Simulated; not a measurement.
## A series of single points on K

System: K (C2/c, 2 atoms in the cell).
Method: DFT, PBEsol, plane waves (420 eV) with PAW, scalar-relativistic, no spin polarisation.

The 6 runs differ only in the geometry, by an even scaling of the cell at fixed fractional positions.

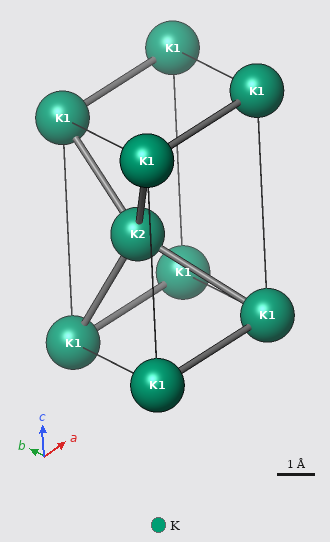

Figure 1. The structure of run 4 (ball-and-stick view of the reduced cell, seen slightly off an axis; atoms are numbered from 1 in the order of the input).

**Input of run 4**
```yaml
crystal:
  lattice:
    - [-4.0740488922, 4.060766752, 2.2015186212]
    - [4.060766752, -4.0740488922, 2.2015186212]
    - [4.1046698128, 4.1046698128, -2.2258448853]
  atoms:
    - { symbol: K, position: [0.999698657, 0.000301343, 1.0] }
    - { symbol: K, position: [0.750301343, 0.249698657, 0.5] }
hamiltonian:
  xc: pbesol
  pseudopotentials:
    kind: paw
    paw:
      K: "pseudopotentials/K.paw"
basis:
  ecutwfc: 420
  fft_grid_basis: typed
kpoints:
  mp_grid: { grid: [9, 9, 6], shift: [0, 0, 0] }
magnetization:
  spin_polarized: false
scf:
  occupations: { method: fermi_dirac, width: 0.1 }
  lower_state_search: "off"
output:
  stress: true
```

Lattice vectors (Å) and fractional positions of run 4:
```
  -4.074049    4.060767    2.201519
   4.060767   -4.074049    2.201519
   4.104670    4.104670   -2.225845
K   0.999699  0.000301  1.000000
K   0.750301  0.249699  0.500000
```

Run 3 differs from it as follows:
```diff
-    - [-4.0740488922, 4.060766752, 2.2015186212]
-    - [4.060766752, -4.0740488922, 2.2015186212]
-    - [4.1046698128, 4.1046698128, -2.2258448853]
+    - [-4.0189874278, 4.0058847979, 2.1717647221]
+    - [4.0058847979, -4.0189874278, 2.1717647221]
+    - [4.0491945014, 4.0491945014, -2.1957622127]
```

**Results, with one run withheld**

```csv
run,volume per atom (Å³),"free energy per atom, from the lowest run given (meV)",pressure (GPa)
1,64.583,14.06,0.55
2,67.519,6.04,0.33
3,70.454,?,?
4,73.390,0.00,0.02
5,76.326,0.84,−0.10
6,82.197,8.17,−0.28
```

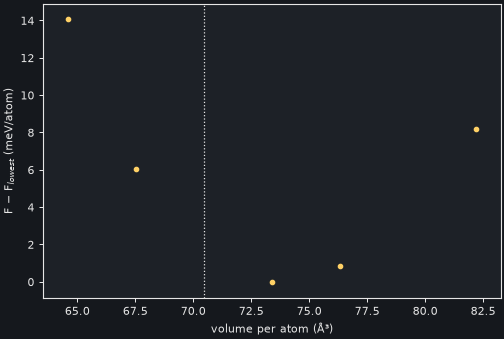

Figure 2. Free energy per atom of the runs given; the dotted line marks run 3.

Estimate the energy of run 3 from the others.

A cubic polynomial in V^(−2/3) (the Birch–Murnaghan form), fitted to the 5 runs given, misses them by under 0.01 meV per atom. With x = V^(−2/3) − 0.05759 Å⁻², it reads F = 0.24954 + 743.36 x + 5.1291e+05 x² − 1.0789e+06 x³ (meV per atom). At run 3 it gives 1.56 meV per atom, and the run itself gives 1.57. The slope of the fit gives a pressure −dF/dV of 0.16 GPa there, and the run prints 0.16 GPa. The fit has its minimum at 73.741 Å³ per atom, where V d²F/dV² gives 3.22 GPa. Cell shape and fractional positions are held, so this is the stiffness under even scaling; the relaxed bulk modulus wasn't computed.

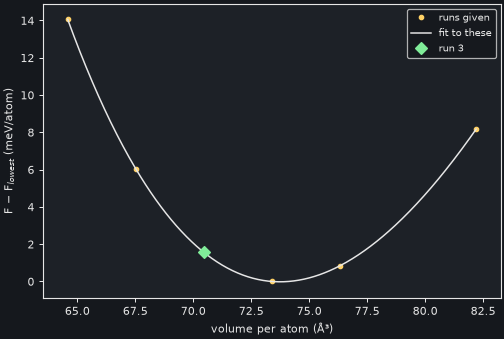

Figure 3. The fit and the withheld run.

**Output, shortened to warnings, some set-up lines, iterations and results (run 3)**
```
Warning: [file] the record states the generating functional pbe (its physics header spells it `PBE`), which answers neither for hamiltonian.xc's functional nor for the pbesol family's — results may be inconsistent (PPs are generated against a specific XC)
Basis set: ecut = 420 eV, 2749 PW (Γ)
Symmetry: 4 space group operations
k-points: 140 of 486
Initial density: superposition of atomic densities (neutral atoms: chi_scale 0, normalization atom), corrected by the library's trained network
[...]
SCF iter   1: F=—  HF=-3031.947726 eV  |F-HF|=—  |Δ(HF+E_count)|=         —  Δρ=1.16e-3  dr2=8.55e-4  ethr=1.77e-3  ⟨swp⟩=6.1  Hψ=11512  notcnv=0
SCF iter   2: F=—  HF=-3031.946576 eV  |F-HF|=—  |Δ(HF+E_count)|=   1.15e-3  Δρ=5.25e-4  dr2=1.30e-4  ethr=4.75e-6  ⟨swp⟩=2.2  Hψ=4137  notcnv=0
SCF iter   3: F=—  HF=-3031.946614 eV  |F-HF|=—  |Δ(HF+E_count)|=   3.74e-5  Δρ=1.47e-4  dr2=2.16e-5  ethr=7.21e-7  ⟨swp⟩=1.8  Hψ=2026  notcnv=0
SCF iter   4: F=—  HF=-3031.946624 eV  |F-HF|=—  |Δ(HF+E_count)|=   9.83e-6  Δρ=3.27e-5  dr2=3.17e-6  ethr=1.20e-7  ⟨swp⟩=2.4  Hψ=2508  notcnv=0
SCF iter   5: F=—  HF=-3031.946624 eV  |F-HF|=—  |Δ(HF+E_count)|=   7.99e-7  Δρ=8.09e-6  dr2=1.23e-7  ethr=1.76e-8  ⟨swp⟩=1.9  Hψ=1983  notcnv=0
SCF iter   6: F=-3031.946625 eV  HF=-3031.946625 eV  |F-HF|=5.67e-9  |Δ(HF+E_count)|=   6.08e-8  Δρ=2.07e-6  dr2=9.39e-9  ethr=5.56e-10  ⟨swp⟩=4.0  Hψ=5953  notcnv=0
SCF 1 converged in 6 iterations: F = -3031.946625 eV  dr2 = 9.39e-9
SCF converged after 6 iterations
Free energy (F): -3031.946625 eV
Harris-Foulkes:  -3031.946625 eV  (|F-HF|=5.67e-9)
Internal energy: -3031.894840 eV  (E = F + TS)
E sigma→0 (E₀):  -3031.920732 eV
Entropy (-TS):   -0.051784 eV (-25.892 meV/atom)
Fermi energy:    1.899786 eV
--- Per-component energies (eV) ---
  E_band       = -283.135214
  E_kinetic    = 504.002202
  E_local      = -1505.464039  (includes V_loc(G=0)·N_el)
  E_nonlocal   = 27.730973
  E_hartree    = 536.450245
  E_xc         = -264.012482
  E_vxc        = -323.433702  (∫ρ·V_xc dr)
  E_paw        = -1523.653981  (= ΣΔE_a)
  E_vpaw       = -58.871340  (= ΣTr[D̂ρ^β])
  E_aug_tail   = -0.000006  (compensation charges beyond the density's cutoff)
  E_ewald      = -807.163522
  E_core_change = 0.215770  (= ΣΔE_core)
  E_smearing   = -0.051784  (= −TS)
  E_closure    = 0.000000  (closes the sum)
  Σ components = -3031.946625   (vs F -3031.946625, Δ=0.00e0)
--- Stress (GPa, compression-positive) ---
        0.147471       0.014442      -0.014841
        0.014442       0.147471      -0.014841
       -0.014841      -0.014841       0.184683
  P = ⅓ Tr σ = 0.1599 GPa (1.599 kbar)
```

The program warns: the PAW datasets were made with another functional.

Run times: 6 timed runs behind this (PBEsol equation of state; inputs of 2 atoms) needed 5.7 to 7.3 s of wall time each (median 6 s), on 2 threads (processor not recorded). The program was a development build.
